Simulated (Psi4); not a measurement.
# doublet CH6GeSi+: levels of theory compared

Aim: a comparison of 3 runs (UB3LYP/cc-pVDZ, UM06-L/cc-pVDZ, UPBE0/cc-pVDZ) of doublet CH6GeSi+. 

Program for the calculation: Psi4 1.11.

1 further run of the same task is left out (set aside as unsound or not needed).

## (1) The system as given

CH6GeSi+: 9 atoms, total charge +1, spin state doublet. SMILES of the parent species: `[CH2]1[SiH2][GeH2]1`. The coordinates come from a PBE0-D4/def2-TZVP relaxation. That shape belongs to the parent species and isn't relaxed for this state.

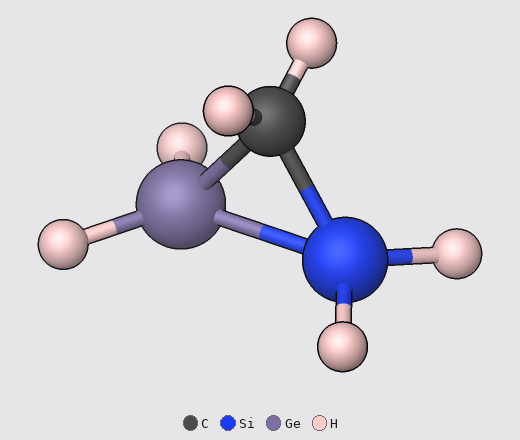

The structure, seen from a chosen angle (carbon dark grey, silicon blue, germanium purple, hydrogen pink).

## (2) The energy at UB3LYP/cc-pVDZ (run 1)

The input, job.json:

```json
{
 "schema_name": "qcschema_input",
 "schema_version": 1,
 "molecule": {
  "schema_name": "qcschema_molecule",
  "schema_version": 2,
  "symbols": ["C", "Si", "Ge", "H", "H", "H", "H", "H", "H"],
  "geometry": [-1.37326397, 0.15514651, -1.31090301, 1.67713194, 1.66201413, -0.28610454, -0.07691185, -1.79164934, 1.67373043, -3.11332379, 1.20299965, -1.00703505, -1.39386199, -0.85661285, -3.09820598, 1.51574932, 4.208987, 0.86719532, 3.87469445, 1.38214569, -1.99933024, 0.75475661, -4.49282386, 1.07449827, -1.69772995, -1.55770124, 4.05402946],
  "molecular_charge": 1,
  "molecular_multiplicity": 2,
  "fix_symmetry": "c1",
  "fix_com": true,
  "fix_orientation": true
 },
 "driver": "energy",
 "model": {
  "method": "b3lyp",
  "basis": "cc-pVDZ"
 },
 "keywords": {
  "reference": "uks",
  "puream": true,
  "e_convergence": 1e-09,
  "d_convergence": 1e-08,
  "scf_type": "pk",
  "dft_radial_points": 99,
  "dft_spherical_points": 590,
  "maxiter": 100,
  "scf_properties": ["WIBERG_LOWDIN_INDICES", "DIPOLE", "MAYER_INDICES"]
 }
}
```

The run is started by

```console
$ psi4 --qcschema job.json -n 1 --memory 1600MB
```

stdout:

```text
[...]
  Running in c1 symmetry.
[...]
  Nuclear repulsion =  255.336102610541445
[...]
  Multiplicity = 2
[...]
  Nalpha       = 29
  Nbeta        = 28
[...]
    Number of basis functions: 89
[...]
   @UKS iter   1: -2407.19362049712436   -2.55589e+00   1.31093e-02 ADIIS/DIIS
[...]
   @UKS iter  14: -2407.87569819615555   -4.77485e-11   8.85102e-09 DIIS
[...]
   @S^2 Observed:                7.522393483E-01
[...]
    Orbital Energies [Eh]
    ---------------------
    Alpha Occupied:
       1A   -399.024390     2A    -66.378470     3A    -50.067399
       4A    -44.591089     5A    -44.588373     6A    -44.587851
       7A    -10.409238     8A     -6.482619     9A     -5.526470
      10A     -4.658102    11A     -4.652005    12A     -4.649114
      13A     -3.889054    14A     -3.882961    15A     -3.882172
      16A     -1.474791    17A     -1.474201    18A     -1.470748
      19A     -1.467584    20A     -1.467572    21A     -0.940652
      22A     -0.774431    23A     -0.720800    24A     -0.643211
      25A     -0.611131    26A     -0.561926    27A     -0.553651
      28A     -0.500172    29A     -0.489675
    Alpha Virtual:
[...]
  @UKS Final Energy: -2407.87569819615555
   => Energetics <=
    Nuclear Repulsion Energy =            255.3361026105414453
    One-Electron Energy =               -3845.2036314252281954
    Two-Electron Energy =                1268.4166478379247565
    DFT Exchange-Correlation Energy =     -86.4248172193931907
    Empirical Dispersion Energy =           0.0000000000000000
    VV10 Nonlocal Energy =                  0.0000000000000000
    Total Energy =                      -2407.8756981961555539
[...]
 Multipole Moments:
 ------------------------------------------------------------------------------------
     Multipole            Electronic (a.u.)      Nuclear  (a.u.)        Total (a.u.)
 ------------------------------------------------------------------------------------
 L = 1.  Multiply by 2.5417464519 to convert [e a0] to [Debye]
 Dipole X            :        -12.3075956           12.7193688            0.4117732
 Dipole Y            :         33.0948540          -33.2467076           -0.1518536
 Dipole Z            :        -41.1193831           41.5796439            0.4602608
 Magnitude           :                                                    0.6359691
[...]
```

The result, in JSON:

```text
{
 "driver": "energy",
 "model": {
  "method": "b3lyp",
  "basis": "cc-pVDZ"
 },
 "success": true,
 "return_result": -2407.8756981961556,
 "properties": {
  "calcinfo_nbasis": 89,
  "calcinfo_nmo": 89,
  "calcinfo_nalpha": 29,
  "calcinfo_nbeta": 28,
  "calcinfo_natom": 9,
  "nuclear_repulsion_energy": 255.33610261054145,
  "return_energy": -2407.8756981961556,
  "scf_one_electron_energy": -3845.203631425228,
  "scf_two_electron_energy": 1268.4166478379248,
  "scf_xc_energy": -86.42481721939319,
  "scf_dipole_moment": [0.41177321523459476, -0.15185364537123291, 0.4602608256247578],
  "scf_total_energy": -2407.8756981961556,
  "scf_iterations": 14
 }
}
```

It took 40 s on 1 thread of Intel Xeon 6975P-C (Granite Rapids), shared host; peak memory 1.2 GiB.

## (3) Energy and forces at UM06-L/cc-pVDZ (run 2)

The input, ch6gesi.in:

```
memory 1600 MB

molecule {
  1 2
  C     -1.37326397     0.15514651    -1.31090301
  Si     1.67713194     1.66201413    -0.28610454
  Ge    -0.07691185    -1.79164934     1.67373043
  H     -3.11332379     1.20299965    -1.00703505
  H     -1.39386199    -0.85661285    -3.09820598
  H      1.51574932     4.20898700     0.86719532
  H      3.87469445     1.38214569    -1.99933024
  H      0.75475661    -4.49282386     1.07449827
  H     -1.69772995    -1.55770124     4.05402946
  units au
  symmetry c1
  no_reorient
  no_com
}

set {
  reference            uks
  puream               true
  e_convergence        1e-09
  d_convergence        1e-08
  scf_type             pk
  dft_radial_points    99
  dft_spherical_points 590
  maxiter              100
}

E = gradient('m06-l/cc-pVDZ')
```

The run is started by

```console
$ psi4 -i ch6gesi.in -o ch6gesi.out -n 1
```

ch6gesi.out, cut to the lines that bear on the results:

```text
[...]
  Running in c1 symmetry.
[...]
  Nuclear repulsion =  255.336102610541445
[...]
  Multiplicity = 2
[...]
  Nalpha       = 29
  Nbeta        = 28
[...]
    Number of basis functions: 89
[...]
   @UKS iter   1: -2407.07111090578837   -2.48575e+00   1.31009e-02 ADIIS/DIIS
[...]
   @UKS iter  15: -2407.75203580936068    1.36424e-12   3.03239e-09 DIIS
[...]
   @S^2 Observed:                7.524036387E-01
[...]
  @UKS Final Energy: -2407.75203580936068
   => Energetics <=
    Nuclear Repulsion Energy =            255.3361026105414453
    One-Electron Energy =               -3845.6098043068759580
    Two-Electron Energy =                1289.8276981793662799
    DFT Exchange-Correlation Energy =    -107.3060322923922740
    Empirical Dispersion Energy =           0.0000000000000000
    VV10 Nonlocal Energy =                  0.0000000000000000
    Total Energy =                      -2407.7520358093606774
[...]
 Multipole Moments:
 ------------------------------------------------------------------------------------
     Multipole            Electronic (a.u.)      Nuclear  (a.u.)        Total (a.u.)
 ------------------------------------------------------------------------------------
 L = 1.  Multiply by 2.5417464519 to convert [e a0] to [Debye]
 Dipole X            :        -12.2952247           12.7193688            0.4241441
 Dipole Y            :         33.0570229          -33.2467076           -0.1896847
 Dipole Z            :        -41.0719468           41.5796439            0.5076971
 Magnitude           :                                                    0.6882113
[...]
  -Total Gradient:
     Atom            X                  Y                   Z
    ------   -----------------  -----------------  -----------------
       1       -0.024643171772    -0.017938981311    -0.002579173266
       2        0.001602143521    -0.046308276701     0.046945198135
       3        0.038302035363     0.049499831003    -0.017271178477
       4        0.005609324499    -0.003090292709    -0.012379420804
       5       -0.006850060535     0.011816666763     0.002727090440
       6        0.000722207265     0.005063249807    -0.009158211798
       7       -0.002245795150     0.008601484931    -0.005550948413
       8       -0.007113354444    -0.002904622763    -0.000430386015
       9       -0.005530739673    -0.004811215623    -0.002352985162
[...]
```

Run time: 1.8 min. Hardware: 1 thread of Intel Xeon 6975P-C (Granite Rapids), shared host; peak memory 1.2 GiB.

## (4) The energy at UPBE0/cc-pVDZ (run 3)

The input, calc.inp:

```
memory 1600 mb

molecule {
  1 2
  C
  Si 1 1.880313
  Ge 1 2.006592 2 72.37578
  H 1 1.08683 2 117.92357 3 110.38643
  H 1 1.086881 4 111.81292 2 -141.55717
  H 2 1.482 1 117.06343 4 -0.33083
  H 2 1.481956 6 112.8321 1 140.2901
  H 3 1.528864 1 114.52977 4 134.18794
  H 3 1.528911 8 114.0834 1 134.73003
  symmetry c1
}

set basis cc-pVDZ
set reference uks
set puream true
set e_convergence 1e-09
set d_convergence 1e-08
set scf_type pk
set dft_radial_points 99
set dft_spherical_points 590
set maxiter 100

energy_value, wavefunction = energy("pbe0", return_wfn=True)
```

The run is started by

```console
$ psi4 calc.inp calc.out -n 1
```

calc.out:

```text
[...]
  Running in c1 symmetry.
[...]
  Nuclear repulsion =  255.336120858291650
[...]
  Multiplicity = 2
[...]
  Nalpha       = 29
  Nbeta        = 28
[...]
    Number of basis functions: 89
[...]
   @UKS iter   1: -2406.72719555267486   -2.61281e+00   1.28339e-02 ADIIS/DIIS
[...]
   @UKS iter  15: -2407.37658625387303   -3.18323e-12   1.67775e-09 DIIS
[...]
   @S^2 Observed:                7.530836740E-01
[...]
    Orbital Energies [Eh]
    ---------------------
    Alpha Occupied:
       1A   -399.384860     2A    -66.503431     3A    -50.203450
       4A    -44.687077     5A    -44.684284     6A    -44.683769
       7A    -10.459047     8A     -6.550384     9A     -5.575535
      10A     -4.709251    11A     -4.702662    12A     -4.699857
      13A     -3.913619    14A     -3.907254    15A     -3.906402
      16A     -1.498952    17A     -1.498164    18A     -1.494742
      19A     -1.491267    20A     -1.491207    21A     -0.960289
      22A     -0.789196    23A     -0.733323    24A     -0.654414
      25A     -0.621728    26A     -0.570311    27A     -0.561832
      28A     -0.509673    29A     -0.500574
    Alpha Virtual:
[...]
  @UKS Final Energy: -2407.37658625387303
   => Energetics <=
    Nuclear Repulsion Energy =            255.3361208582916504
    One-Electron Energy =               -3845.5129154576743531
    Two-Electron Energy =                1263.4920471113853182
    DFT Exchange-Correlation Energy =     -80.6918387658751044
    Empirical Dispersion Energy =           0.0000000000000000
    VV10 Nonlocal Energy =                  0.0000000000000000
    Total Energy =                      -2407.3765862538730289
[...]
 Multipole Moments:
 ------------------------------------------------------------------------------------
     Multipole            Electronic (a.u.)      Nuclear  (a.u.)        Total (a.u.)
 ------------------------------------------------------------------------------------
 L = 1.  Multiply by 2.5417464519 to convert [e a0] to [Debye]
 Dipole X            :          0.0005349           -0.0004283            0.0001066
 Dipole Y            :          9.2843818           -9.8932316           -0.6088497
 Dipole Z            :         -1.5877431            1.8962215            0.3084784
 Magnitude           :                                                    0.6825371
[...]
```

It took 40 s on 1 thread of Intel Xeon 6975P-C (Granite Rapids), shared host; peak memory 1.2 GiB.

## (5) The series

| run | level | task | properties | energy (Eh) | HOMO energy (eV) | LUMO energy (eV) | ⟨S²⟩ | wall time |
| --- | --- | --- | --- | --- | --- | --- | --- | --- |
| 1 | UB3LYP/cc-pVDZ | energy | (wiberg, dipole, mayer) | -2407.875698 | -13.32 | -10.86 | 0.752 | 40 s |
| 2 | UM06-L/cc-pVDZ | gradient | – | -2407.752036 | -12.55 | -11.38 | 0.752 | 1.8 min |
| 3 | UPBE0/cc-pVDZ | energy | – | -2407.376586 | -13.57 | -10.57 | 0.753 | 40 s |

## (6) Summary of results

| quantity | value |
| --- | --- |
| run 3: total energy | -2407.37659 Eh |
| run 3: HOMO energy (highest over α and β) | -13.57 eV |
| run 3: LUMO energy (lowest over α and β) | -10.57 eV |
| run 3: ⟨S²⟩ | 0.753 |

What this shows: Totals of different functionals can't be ranked against each other. All runs together took 3.1 min, the longest 1.8 min.
